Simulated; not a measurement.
**Ti2H3: one candidate of a structure search**

Aim: relax a trial structure of Ti2H3 and see where it ends.

Program: an electronic-structure code. Level of theory: DFT PBE, scalar-relativistic, plane waves, PAW. These are calculated values, not measurements.

## (1) The system as given

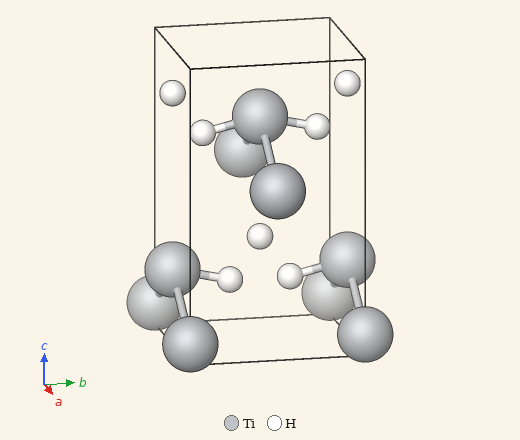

Start, viewed slightly off an axis; titanium light grey, hydrogen white. Atoms on the faces are drawn again on the opposite ones. The cell drawn here is the conventional one.

Coordinates:

```cif
data_structure
_symmetry_space_group_name_H-M 'Amm2'
_symmetry_Int_Tables_number 38
_cell_length_a 3.7559
_cell_length_b 4.0418
_cell_length_c 6.9188
_cell_angle_alpha 90.000
_cell_angle_beta 90.000
_cell_angle_gamma 90.000
_cell_volume 105.03
loop_
_atom_site_label
_atom_site_type_symbol
_atom_site_symmetry_multiplicity
_atom_site_Wyckoff_symbol
_atom_site_fract_x
_atom_site_fract_y
_atom_site_fract_z
_atom_site_occupancy
Ti1 Ti 2 b 0.50000 0.50000 0.75315 1
Ti2 Ti 2 a 0.00000 0.50000 0.57125 1
H1 H 4 e 0.50000 0.32779 0.20860 1
H2 H 2 b 0.50000 0.50000 0.34865 1
```

The cell is invented: random cell by space group and Wyckoff sites (Amm2, No. 38). The dimensions are guesses.

## (2) The guess as it stands, on a coarse mesh

Contents of input.yaml:

```yaml
crystal:
  lattice:
    - [3.75590993, 0.0, 0.0]
    - [0.0, 2.02090963, 3.45942408]
    - [0.0, -2.02090963, 3.45942408]
  atoms:
    - { symbol: Ti, position: [0.5, 0.25314779, 0.25314779] }
    - { symbol: Ti, position: [0.0, 0.07125062, 0.07125062] }
    - { symbol: H, position: [0.5, 0.53638917, 0.88081058] }
    - { symbol: H, position: [0.5, 0.88081058, 0.53638917] }
    - { symbol: H, position: [0.5, 0.84864613, 0.84864613] }
basis:
  ecutwfc: 420
kpoints:
  mp_grid: { grid: [4, 6, 6] }
hamiltonian:
  xc: pbe
scf:
  occupations: { method: gaussian, width: 0.1 }
  lower_state_search: "off"
output:
  forces: true
  stress: true
  eigenvalues: true
```

On the command line:

```console
dft run input.yaml --threads 1 --pin off --max-ram 2560MiB --backend cpu --events-out ev --progress --plain --runs-dir out
```

The program printed, shortened:

```text
Warning: RAYON_NUM_THREADS=1 ignored (pool sized by the plan → 1); use --threads N
[...]
Pseudopotentials: kind: paw
Pseudopotential: Ti, paw, valence charge 12, recommended cutoff 420 eV (normal), Ti.paw
Pseudopotential: H, paw, valence charge 1, recommended cutoff 420 eV (normal), H.paw
Functional definition: PBE
[...]
Crystal: 5 atoms, lattice volume = 52.517 Å³
Basis set: ecut = 420 eV, 1009 PW (Γ), exchange–correlation on 54×54×54 points (8 copies of the dense FFT grid, shifted against one another)
Bands: 19, of which v1, the nominal top of the filled ones, is band 14 counted from 1 (13 counted from 0)
Symmetry: 4 space group operations
Space group: Amm2 (ITA 38), of the structure as read, at distance tolerance 3.7e-5 Å
[...]
Fermi energy:    8.600005 eV
[...]
--- Forces (eV/Å), atoms counted from 1 ---
  atom   1  Ti     0.00000000     0.00000000     6.59509439
  atom   2  Ti     0.00000000    -0.00000000    -1.65871075
  atom   3  H      0.00000000     5.74206383    -2.89480825
  atom   4  H     -0.00000000    -5.74206383    -2.89480825
  atom   5  H      0.00000000     0.00000000     0.85306744
[...]
--- Stress (GPa, compression-positive) ---
       -0.503508       0.000000      -0.000000
        0.000000      59.808458       0.000000
       -0.000000       0.000000      -6.598251
  P = ⅓ Tr σ = 17.5689 GPa (175.689 kbar)
--- Band table (eV; the first three rows and the last of 39) ---
  k-point 0: bands = ["-48.3930", "-47.0509", "-25.1345", "-24.7433", "-24.6624", "-23.7094", "-23.5013", "-23.0422", "-1.3597", "6.1450", "6.9443", "7.9489", "8.5038", "8.5691", "8.7284", "8.9380", "10.8769", "11.6842", "12.3901"]
[...]
```

It took 1.6 s on 1 thread of Intel Xeon 6975P-C (Granite Rapids), shared host; peak memory 0.36 GiB.

Read-out: pressure 17.6 GPa, largest force 6.60 eV/Å, gap on this mesh none (metal). A cheap, loose relaxation comes first.

## (3) Coarse relaxation

input.yaml: that of step 2 with these lines changed.

```diff
@@ -24 +24,6 @@
   eigenvalues: true
+relax:
+  adjacent_minimum: "off"
+  f_tol: 0.04
+  max_steps: 70
+  cell: { stress_tol: 0.4 }
```

On the command line:

```console
dft run input.yaml --threads 1 --pin off --max-ram 2560MiB --backend cpu --events-out ev --progress --plain --runs-dir out
```

The program printed:

```text
Warning: RAYON_NUM_THREADS=1 ignored (pool sized by the plan → 1); use --threads N
Engine: dft, x86_64-unknown-linux-gnu
[... 4 set-up lines as earlier in the session ...]
  parameter kappa = 0.804
  parameter beta = 0.06672455060314922
  exchange = pbe_x(kappa = kappa, mu = beta*pi^2/3)
  correlation = pbe_c(beta = beta)
Crystal: 5 atoms, lattice volume = 52.517 Å³
Basis set: ecut = 420 eV, 1009 PW (Γ), exchange–correlation on 54×54×54 points (8 copies of the dense FFT grid, shifted against one another)
Bands: 19, of which v1, the nominal top of the filled ones, is band 14 counted from 1 (13 counted from 0)
[... 2 set-up lines as earlier in the session ...]
k-points: 39 of 144 (time reversal used)
Non-local potential: Ti, projectors of the file, l = 0: 3, l = 1: 2, l = 2: 3, l = 3: 1
Non-local potential: H, projectors of the file, l = 0: 2, l = 1: 1
PAW form: soft (Blöchl's): semilocal exchange-correlation on the pseudo side does not see the compensation charge
PAW one-centre angular grid: Ti, 590 points (default); XC on 64 Gauss nodes
PAW one-centre angular grid: H, 110 points (default); XC on 64 Gauss nodes
Initial density: superposition of atomic densities (neutral atoms: chi_scale 0, normalization atom), corrected by the library's trained network
Initial wavefunctions: pseudopotential atomic-orbital guess
Functional: x = pbe(κ = 0.804, μ = 0.2195149727645171), c = pbe(β = 0.06672455060314922)
SCF iter   1: F=—  HF=-5039.438030 eV  |F-HF|=—  |Δ(HF+E_count)|=         —  Δρ=2.58e-2  dr2=3.20e-1  ethr=1.77e-3  ⟨swp⟩=4.3  Hψ=3007  notcnv=0
preconditioner: auto → none  [metal: Δε(μ)=0.008 eV  Ē_g=4.486 eV  σ=0.100 eV  W_gap=0.05  n_scr=8 (ndim 8)  ℏωp=17.0 eV  f_vac=0.000  D(μ)=5.61/eV (n_scr^D=70)  sad-step TF]
SCF iter   2: F=—  HF=-5039.403249 eV  |F-HF|=—  |Δ(HF+E_count)|=   3.48e-2  Δρ=1.40e-2  dr2=1.19e-1  ethr=1.18e-3  ⟨swp⟩=1.2  Hψ=1062  notcnv=0  defer=2
SCF iter   3: F=—  HF=-5039.388390 eV  |F-HF|=—  |Δ(HF+E_count)|=   1.49e-2  Δρ=1.62e-3  dr2=1.03e-3  ethr=4.42e-4  ⟨swp⟩=2.0  Hψ=1033  notcnv=0  defer=3
SCF iter   4: F=—  HF=-5039.388265 eV  |F-HF|=—  |Δ(HF+E_count)|=   1.26e-4  Δρ=4.12e-4  dr2=4.16e-5  ethr=3.82e-6  ⟨swp⟩=2.5  Hψ=1170  notcnv=0  defer=3
SCF iter   5: F=—  HF=-5039.388274 eV  |F-HF|=—  |Δ(HF+E_count)|=   9.21e-6  Δρ=9.21e-5  dr2=2.62e-6  ethr=1.54e-7  ⟨swp⟩=2.1  Hψ=1043  notcnv=0  defer=8
SCF iter   6: F=—  HF=-5039.388275 eV  |F-HF|=—  |Δ(HF+E_count)|=   7.65e-7  Δρ=2.40e-5  dr2=2.20e-7  ethr=9.69e-9  ⟨swp⟩=2.4  Hψ=1138  notcnv=0  defer=8
SCF iter   7: F=-5039.388275 eV  HF=-5039.388275 eV  |F-HF|=1.18e-8  |Δ(HF+E_count)|=   1.51e-8  Δρ=5.79e-6  dr2=1.92e-8  ethr=3.70e-10  ⟨swp⟩=5.4  Hψ=2439  notcnv=0
SCF 1 converged in 7 iterations: F = -5039.388275 eV  dr2 = 1.92e-8
relax step   1: F+E_penalty+E_count = -5039.38827466 eV  Δ(F+E_penalty+E_count) = +0.000e0 eV  max|allowed force component| = 6.595e0 eV/Å  Δτ_max = 0.0000 Å  P = +17.569 GPa  Ω = 52.517 Å³  (7 SCF iters, dr2 threshold 1.00e-7 eV, accepted)
Crystal: 5 atoms, lattice volume = 51.147 Å³
Basis set: ecut = 420 eV, 985 PW (Γ), exchange–correlation on 54×54×54 points (8 copies of the dense FFT grid, shifted against one another)
Initial density: handed on by an earlier stage of this run
Initial wavefunctions: those handed on with the density
iter 1 solved again at ethr=1.21e-3 eV; its pass at ethr=3.10e-3 eV (dr2=3.26e-1 eV) is discarded
SCF iter   1: F=—  HF=-5042.047841 eV  |F-HF|=—  |Δ(HF+E_count)|=         —  Δρ=2.77e-2  dr2=3.28e-1  ethr=1.21e-3  ⟨swp⟩=1.0  Hψ=4818  notcnv=0
preconditioner: auto → none  [metal: Δε(μ)=0.008 eV  Ē_g=4.445 eV  σ=0.100 eV  W_gap=0.05  n_scr=8 (ndim 8)  ℏωp=17.2 eV  f_vac=0.000  D(μ)=3.58/eV (n_scr^D=36)]
SCF iter   2: F=—  HF=-5041.976937 eV  |F-HF|=—  |Δ(HF+E_count)|=   7.09e-2  Δρ=9.29e-3  dr2=2.09e-2  ethr=1.21e-3  ⟨swp⟩=2.2  Hψ=1156  notcnv=0
SCF iter   3: F=—  HF=-5041.977708 eV  |F-HF|=—  |Δ(HF+E_count)|=   7.71e-4  Δρ=3.03e-3  dr2=1.66e-3  ethr=7.73e-5  ⟨swp⟩=2.5  Hψ=1080  notcnv=0
SCF iter   4: F=—  HF=-5041.978318 eV  |F-HF|=—  |Δ(HF+E_count)|=   6.10e-4  Δρ=7.27e-4  dr2=9.22e-5  ethr=6.13e-6  ⟨swp⟩=2.5  Hψ=1041  notcnv=0
SCF iter   5: F=—  HF=-5041.978389 eV  |F-HF|=—  |Δ(HF+E_count)|=   7.06e-5  Δρ=5.86e-5  dr2=1.24e-6  ethr=3.42e-7  ⟨swp⟩=2.6  Hψ=1042  notcnv=0
SCF iter   6: F=-5041.978389 eV  HF=-5041.978389 eV  |F-HF|=4.07e-8  |Δ(HF+E_count)|=   2.63e-7  Δρ=1.52e-5  dr2=9.73e-8  ethr=1.85e-9  ⟨swp⟩=5.2  Hψ=3371  notcnv=0
the search or the solves at the SCF's close seem to have found levels that the self-consistency loop had missed (the run counts 1). By its estimate they hold under 1e-12 electrons; where the run keeps them, the occupations were computed again with them
SCF 2 converged in 6 iterations: F = -5041.978389 eV  dr2 = 9.73e-8
relax step   2: F+E_penalty+E_count = -5041.97838934 eV  Δ(F+E_penalty+E_count) = -2.590e0 eV  max|allowed force component| = 6.185e0 eV/Å  Δτ_max = 0.1501 Å  P = +7.860 GPa  Ω = 51.147 Å³  energy of the carried Pulay correction = +1.402e-3 eV  (6 SCF iters, dr2 threshold 5.00e-7 eV, accepted)
Crystal: 5 atoms, lattice volume = 50.182 Å³
Basis set: ecut = 420 eV, 977 PW (Γ), exchange–correlation on 54×54×54 points (8 copies of the dense FFT grid, shifted against one another)
iter 1 solved again at ethr=1.33e-3 eV; its pass at ethr=3.10e-3 eV (dr2=3.59e-1 eV) is discarded
SCF iter   1: F=—  HF=-5043.936430 eV  |F-HF|=—  |Δ(HF+E_count)|=         —  Δρ=3.09e-2  dr2=3.62e-1  ethr=1.33e-3  ⟨swp⟩=1.0  Hψ=4936  notcnv=0
preconditioner: auto → none  [metal: Δε(μ)=0.026 eV  Ē_g=4.470 eV  σ=0.100 eV  W_gap=0.15  n_scr=8 (ndim 8)  ℏωp=17.4 eV  f_vac=0.000  D(μ)=4.24/eV (n_scr^D=46)]
SCF iter   2: F=—  HF=-5043.834168 eV  |F-HF|=—  |Δ(HF+E_count)|=   1.02e-1  Δρ=9.25e-3  dr2=2.05e-2  ethr=1.33e-3  ⟨swp⟩=2.4  Hψ=1223  notcnv=0
SCF iter   3: F=—  HF=-5043.833655 eV  |F-HF|=—  |Δ(HF+E_count)|=   5.13e-4  Δρ=3.03e-3  dr2=1.62e-3  ethr=7.60e-5  ⟨swp⟩=1.9  Hψ=996  notcnv=0
SCF iter   4: F=—  HF=-5043.834163 eV  |F-HF|=—  |Δ(HF+E_count)|=   5.08e-4  Δρ=8.16e-4  dr2=1.17e-4  ethr=6.00e-6  ⟨swp⟩=2.4  Hψ=953  notcnv=0
SCF iter   5: F=—  HF=-5043.834216 eV  |F-HF|=—  |Δ(HF+E_count)|=   5.33e-5  Δρ=1.09e-4  dr2=4.62e-6  ethr=4.33e-7  ⟨swp⟩=2.8  Hψ=1089  notcnv=0
SCF iter   6: F=-5043.834216 eV  HF=-5043.834216 eV  |F-HF|=2.28e-7  |Δ(HF+E_count)|=   3.96e-8  Δρ=2.78e-5  dr2=3.75e-7  ethr=1.85e-9  ⟨swp⟩=5.7  Hψ=3394  notcnv=0
SCF 3 converged in 6 iterations: F = -5043.834216 eV  dr2 = 3.75e-7
relax step   3: F+E_penalty+E_count = -5043.83421551 eV  Δ(F+E_penalty+E_count) = -1.856e0 eV  max|allowed force component| = 5.295e0 eV/Å  Δτ_max = 0.1948 Å  P = +0.968 GPa  Ω = 50.182 Å³  energy of the carried Pulay correction = +2.413e-3 eV  (6 SCF iters, dr2 threshold 5.00e-7 eV, accepted)
[... from here on, the SCF cycles and remarks between the steps are left out ...]
relax step   4: F+E_penalty+E_count = -5045.13267722 eV  Δ(F+E_penalty+E_count) = -1.298e0 eV  max|allowed force component| = 3.538e0 eV/Å  Δτ_max = 0.1950 Å  P = -4.968 GPa  Ω = 49.482 Å³  energy of the carried Pulay correction = +3.157e-3 eV  (6 SCF iters, dr2 threshold 5.00e-7 eV, accepted)
relax step   5: F+E_penalty+E_count = -5046.16761810 eV  Δ(F+E_penalty+E_count) = -1.035e0 eV  max|allowed force component| = 1.829e0 eV/Å  Δτ_max = 0.1926 Å  P = -7.495 GPa  Ω = 48.370 Å³  energy of the carried Pulay correction = +4.362e-3 eV  (6 SCF iters, dr2 threshold 5.00e-7 eV, accepted)
relax step   6: F+E_penalty+E_count = -5046.89812639 eV  Δ(F+E_penalty+E_count) = -7.305e-1 eV  max|allowed force component| = 1.051e0 eV/Å  Δτ_max = 0.1552 Å  P = -3.933 GPa  Ω = 46.021 Å³  energy of the carried Pulay correction = +6.997e-3 eV  (6 SCF iters, dr2 threshold 5.00e-7 eV, accepted)
relax step   7: F+E_penalty+E_count = -5047.31243414 eV  Δ(F+E_penalty+E_count) = -4.143e-1 eV  max|allowed force component| = 4.748e-1 eV/Å  Δτ_max = 0.1267 Å  P = +0.932 GPa  Ω = 44.857 Å³  energy of the carried Pulay correction = +8.349e-3 eV  (6 SCF iters, dr2 threshold 5.00e-7 eV, accepted)
relax step   8: F+E_penalty+E_count = -5047.42778553 eV  Δ(F+E_penalty+E_count) = -1.154e-1 eV  max|allowed force component| = 1.378e-1 eV/Å  Δτ_max = 0.0566 Å  P = +2.464 GPa  Ω = 45.606 Å³  energy of the carried Pulay correction = +7.475e-3 eV  (7 SCF iters, dr2 threshold 5.00e-7 eV, accepted)
relax step   9: F+E_penalty+E_count = -5047.42507044 eV  Δ(F+E_penalty+E_count) = +2.715e-3 eV  max|allowed force component| = 1.502e-1 eV/Å  Δτ_max = 0.0668 Å  P = -2.864 GPa  Ω = 48.161 Å³  energy of the carried Pulay correction = +4.591e-3 eV  (6 SCF iters, dr2 threshold 5.00e-7 eV, accepted)
relax step  10: F+E_penalty+E_count = -5047.44663447 eV  Δ(F+E_penalty+E_count) = -2.156e-2 eV  max|allowed force component| = 2.619e-2 eV/Å  Δτ_max = 0.0325 Å  P = -0.024 GPa  Ω = 46.720 Å³  energy of the carried Pulay correction = +6.200e-3 eV  (6 SCF iters, dr2 threshold 5.00e-7 eV, accepted)
Basis set: ecut = 420 eV, 907 PW (Γ), exchange–correlation on 40×60×60 points (8 copies of the dense FFT grid, shifted against one another)
Initial wavefunctions: pseudopotential atomic-orbital guess (no wavefunctions were taken with the density)
iter 1 solved again at ethr=4.44e-8 eV; its pass at ethr=3.10e-3 eV (dr2=1.20e-5 eV) is discarded
SCF iter   1: F=—  HF=-5047.447721 eV  |F-HF|=—  |Δ(HF+E_count)|=         —  Δρ=5.88e-4  dr2=1.07e-5  ethr=4.44e-8  ⟨swp⟩=2.4  Hψ=4942  notcnv=0
preconditioner: auto → none  [metal: Δε(μ)=0.025 eV  Ē_g=4.884 eV  σ=0.100 eV  W_gap=0.14  n_scr=8 (ndim 8)  ℏωp=18.0 eV  f_vac=0.000  D(μ)=4.98/eV (n_scr^D=62)]
SCF iter   2: F=—  HF=-5047.448128 eV  |F-HF|=—  |Δ(HF+E_count)|=   4.07e-4  Δρ=2.96e-4  dr2=2.89e-6  ethr=3.96e-8  ⟨swp⟩=2.7  Hψ=1208  notcnv=0
SCF iter   3: F=—  HF=-5047.448249 eV  |F-HF|=—  |Δ(HF+E_count)|=   1.21e-4  Δρ=3.30e-5  dr2=4.92e-7  ethr=1.07e-8  ⟨swp⟩=2.0  Hψ=954  notcnv=0
SCF iter   4: F=—  HF=-5047.448249 eV  |F-HF|=—  |Δ(HF+E_count)|=   1.69e-7  Δρ=7.08e-6  dr2=4.97e-9  ethr=1.82e-9  ⟨swp⟩=3.0  Hψ=1336  notcnv=0
iter 5 did not close the SCF: its close was put off for the readings that it lacked (scf_convergence_deferred on its scf_iter line)
SCF iter   5: F=-5047.448249 eV  HF=-5047.448249 eV  |F-HF|=1.09e-10  |Δ(HF+E_count)|=   3.07e-8  Δρ=1.49e-6  dr2=9.01e-10  ethr=1.84e-11  ⟨swp⟩=2.7  Hψ=1215  notcnv=0
SCF iter   6: F=-5047.448249 eV  HF=-5047.448249 eV  |F-HF|=1.91e-11  |Δ(HF+E_count)|=  2.52e-10  Δρ=4.47e-7  dr2=7.65e-11  ethr=3.34e-12  ⟨swp⟩=2.0  Hψ=2303  notcnv=0
SCF 11 converged in 6 iterations: F = -5047.448249 eV  dr2 = 7.65e-11
relax step  11: F+E_penalty+E_count = -5047.44824950 eV  Δ(F+E_penalty+E_count) = -1.615e-3 eV  max|allowed force component| = 2.653e-2 eV/Å  Δτ_max = 0.0000 Å  P = +0.008 GPa  Ω = 46.720 Å³  stress off target by 2.69e-1 GPa  SCF on the basis re-selected at this cell (its energy is not comparable with the rows above)  (6 SCF iters)
basis re-selected at this cell: Δ(F+E_penalty+E_count) = -1.615e-3 eV, ΔP = +0.032 GPa vs the last step (what re-selecting the basis moved, of the pressure what is left beyond the Pulay correction that the steps carried, after the strain that the cell walked since its last selection, with what the two solves' SCF thresholds leave and, on support functions, any second-order correction that the steps lacked; it is no measure of the basis error at this ecutwfc). The dense FFT grid was sized anew with the basis: this SCF ran on 20×30×30 points, the steps before it on 27×27×27, so part of this shift can come from that change (see relax.cell in the input reference). This SCF's stress stands 2.69e-1 GPa from its target on what of the cell is left free (relax.cell.stress_tol is 4.00e-1 GPa) and its largest allowed force component is 2.65e-2 eV/Å (relax.f_tol is 4.00e-2 eV/Å): within both
SCF converged after 6 iterations
Free energy (F): -5047.448249 eV
Harris-Foulkes:  -5047.448249 eV  (|F-HF|=1.91e-11)
Internal energy: -5047.423348 eV  (E = F + TS)
E sigma→0 (E₀):  -5047.435799 eV
Entropy (-TS):   -0.024901 eV (-4.980 meV/atom)
Fermi energy:    10.200698 eV
--- Per-component energies (eV) ---
  E_band       = -387.061394
  E_kinetic    = 587.041441
  E_local      = -2021.186483  (includes V_loc(G=0)·N_el)
  E_nonlocal   = 20.064289
  E_hartree    = 825.238229
  E_xc         = -222.747020
  E_vxc        = -279.977922  (∫ρ·V_xc dr)
  E_paw        = -2096.647798  (= ΣΔE_a)
  E_vpaw       = -343.475507  (= ΣTr[D̂ρ^β])
  E_aug_tail   = -0.003438  (compensation charges beyond the density's cutoff)
  E_ewald      = -2139.182568
  E_smearing   = -0.024901  (= −TS)
  E_closure    = -0.000000  (closes the sum)
  Σ components = -5047.448249   (vs F -5047.448249, Δ=0.00e0)
--- Forces (eV/Å), atoms counted from 1 ---
  atom   1  Ti    -0.00000000     0.00000000     0.02653039
  atom   2  Ti    -0.00000000     0.00000000    -0.01856811
  atom   3  H     -0.00000000     0.00568774    -0.00377684
  atom   4  H     -0.00000000    -0.00568774    -0.00377684
  atom   5  H     -0.00000000     0.00000000    -0.00041000
  max |Σ_I F_I| component: 1.39e-6 eV/Å
--- Stress (GPa, compression-positive) ---
       -0.067506       0.000000      -0.000000
        0.000000      -0.176644      -0.000000
       -0.000000      -0.000000       0.269478
  P = ⅓ Tr σ = 0.0084 GPa (0.084 kbar)
--- Band table (eV; the first three rows and the last of 39) ---
  k-point 0: bands = ["-46.7846", "-46.6183", "-23.2128", "-23.2010", "-22.9588", "-22.8092", "-22.7547", "-22.6071", "0.9159", "6.1678", "6.7695", "7.8033", "10.3560", "10.4300", "10.7384", "11.1930", "11.3222", "12.8460", "13.0007"]
  k-point 1: bands = ["-46.7776", "-46.6253", "-23.2233", "-23.1910", "-22.9516", "-22.8058", "-22.7639", "-22.6143", "1.2012", "5.7600", "6.8484", "7.9405", "10.2469", "10.3726", "10.8612", "11.1836", "11.2817", "12.8074", "12.9984"]
  k-point 2: bands = ["-46.7613", "-46.6416", "-23.2443", "-23.1669", "-22.9364", "-22.8231", "-22.7623", "-22.6299", "1.9672", "4.7715", "7.2850", "7.9488", "10.1792", "10.2341", "10.7603", "11.0712", "11.3120", "12.5914", "12.7099"]
  k-point 38: bands = ["-46.7113", "-46.6163", "-23.4297", "-23.0821", "-23.0670", "-22.9877", "-22.8163", "-22.7116", "4.2927", "5.2717", "5.9809", "8.5103", "9.6177", "10.6765", "10.7352", "11.2394", "12.0329", "12.0612", "13.3532"]
--- Relaxed structure (10 steps of the walk, 10 accepted, 1 SCFs on fresh bases) ---
  F+E_penalty+E_count = -5047.44824950 eV   max|allowed force component| = 2.653e-2 eV/Å   (the final SCF, on the basis selected at the relaxed cell)
  cell:  # Å, volume = 46.7197 Å³
    - [2.9441477224293178, 3.814967131092532e-33, 1.5453031417083676e-33]
    - [3.476005270627975e-33, 2.192379774465556, 3.6190494588572486]
    - [-6.293667734552919e-34, -2.192379774465556, 3.6190494588572486]
  atoms:
    - { symbol: Ti, position: [0.49999999999999994, 0.39119012915964657, 0.39119012915964657] }
    - { symbol: Ti, position: [8.717144357767652e-35, 0.04831647715897383, 0.04831647715897383] }
    - { symbol: H, position: [0.49999999999999994, 0.37781422276785953, 0.8922432481954283] }
    - { symbol: H, position: [0.49999999999999994, 0.8922432481954283, 0.37781422276785953] }
    - { symbol: H, position: [0.49999999999999994, 0.8806802127180916, 0.8806802127180916] }
```

It took 25 s on 1 thread of Intel Xeon 6975P-C (Granite Rapids), shared host; peak memory 0.38 GiB.

The steps of the relaxation:

| step | energy from step 1 (eV/cell) | largest force component (eV/Å) | pressure (GPa) | volume (Å³) |
| --- | --- | --- | --- | --- |
| 1 | 0.0000 | 6.5951 | 17.57 | 52.52 |
| 2 | -2.5901 | 6.1846 | 7.86 | 51.15 |
| 3 | -4.4459 | 5.2950 | 0.97 | 50.18 |
| 4 | -5.7444 | 3.5381 | -4.97 | 49.48 |
| 5 | -6.7793 | 1.8289 | -7.49 | 48.37 |
| 6 | -7.5099 | 1.0507 | -3.93 | 46.02 |
| 7 | -7.9242 | 0.4748 | 0.93 | 44.86 |
| 8 | -8.0395 | 0.1378 | 2.46 | 45.61 |
| 9 | -8.0368 | 0.1502 | -2.86 | 48.16 |
| 10 | -8.0584 | 0.0262 | -0.02 | 46.72 |
| 11 | -8.0600 | 0.0265 | 0.01 | 46.72 |

Step 1 is the start. Step 11 repeats the geometry before it on a plane-wave basis chosen anew for that cell, so its energy need not be comparable with the rows above. The walk judges its steps with a correction for the finite basis (Pulay term) that this column leaves out, so accepted steps can climb here and lower ones be refused.

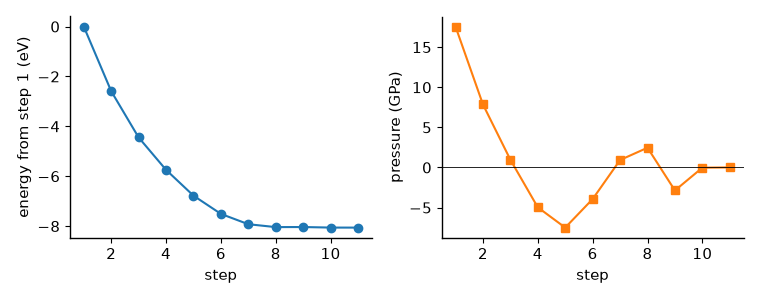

Energy and pressure along the relaxation.

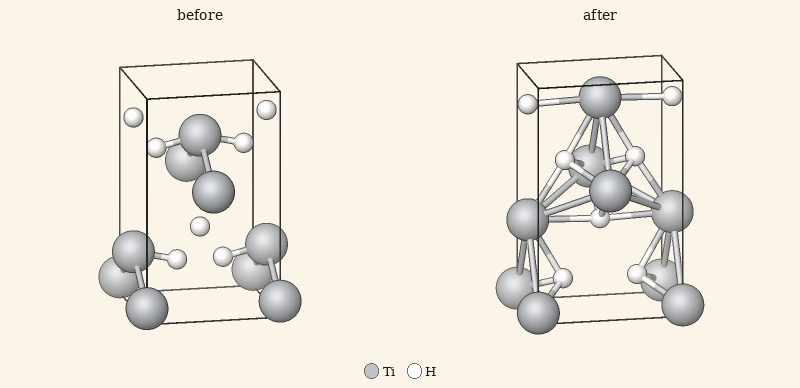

The structure before (left) and after (right) the relaxation, drawn at the same scale.

Lengths and angles in the start's conventional setting:

|  | before | after | change |
| --- | --- | --- | --- |
| a (Å) | 3.756 | 2.944 | -21.6 % |
| b (Å) | 4.042 | 4.385 | +8.5 % |
| c (Å) | 6.919 | 7.238 | +4.6 % |
| volume (Å³/atom) | 10.50 | 9.34 | -11.0 % |
| shortest distance (Å) | 1.193 | 1.908 | +59.9 % |
| space group (0.01 Å) | Amm2 | Amm2 | same |

Forces and stress were held to the start's 4 operations: a distortion of lower symmetry was not tested.

(Continued in part 2 of 3.)
